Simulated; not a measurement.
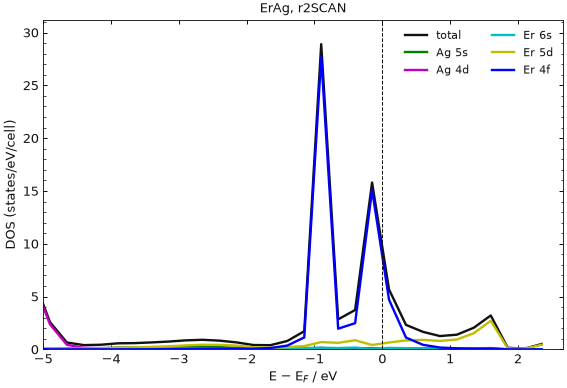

Density of states. Energies are counted from the Fermi level. The partial curves are projected on Löwdin-orthogonalised atomic shells.

System: ErAg, space group P1 (No. 1), 2 atoms in the cell.

```cif
data_structure
_symmetry_space_group_name_H-M 'P1'
_symmetry_Int_Tables_number 1
_cell_length_a 3.4366
_cell_length_b 3.5621
_cell_length_c 3.6295
_cell_angle_alpha 89.653
_cell_angle_beta 87.820
_cell_angle_gamma 88.572
_cell_volume 44.38
loop_
_atom_site_label
_atom_site_type_symbol
_atom_site_symmetry_multiplicity
_atom_site_Wyckoff_symbol
_atom_site_fract_x
_atom_site_fract_y
_atom_site_fract_z
_atom_site_occupancy
Ag1 Ag 1 a 0.02136 0.99177 0.99039 1
Er1 Er 1 a 0.48790 0.48976 0.50947 1
```

Level of theory: DFT with r2SCAN, PAW plane waves, no spin polarisation, 5×5×5 k mesh, 500 eV cutoff, Fermi-Dirac smearing of 0.1 eV.

**Metal or insulator, and how many states lie at the Fermi level?**

It is a metal. The density of states at the Fermi level isn't well fixed here: it changes fast, and within 0.3 eV it runs from 3 to 16 per eV and cell.

**Where is the centre of the Er 4f band?**

Over the range shown, the centre of the Er 4f weight lies 0.5 eV below the Fermi level, and about 90 % of the shell is filled.

**Where is the tallest peak in the window, and which states make it?**

The tallest peak in the window is at −0.9 eV; by projected weight it is Er 4f almost alone.

The open f shell carries no moment in this run, so this isn't likely the ground state. This magnetic state lies 1451 meV an atom above the lowest one found. The atoms aren't at rest in this cell (largest force 0.5 eV/Å), so the relaxed material can differ. The cell is at 5 GPa in this functional. Spin-orbit coupling is left out, which matters for Er.

Cost: the run behind this (2 atoms in its input) took 77 s on one thread of Arm Neoverse V1, with a peak memory of 0.45 GiB. Command: `dft run input.yaml --threads 1 --pin off --max-ram 2560MiB --backend cpu --events-out ev --progress --plain --runs-dir out`. The host was shared, and the program was a development build.
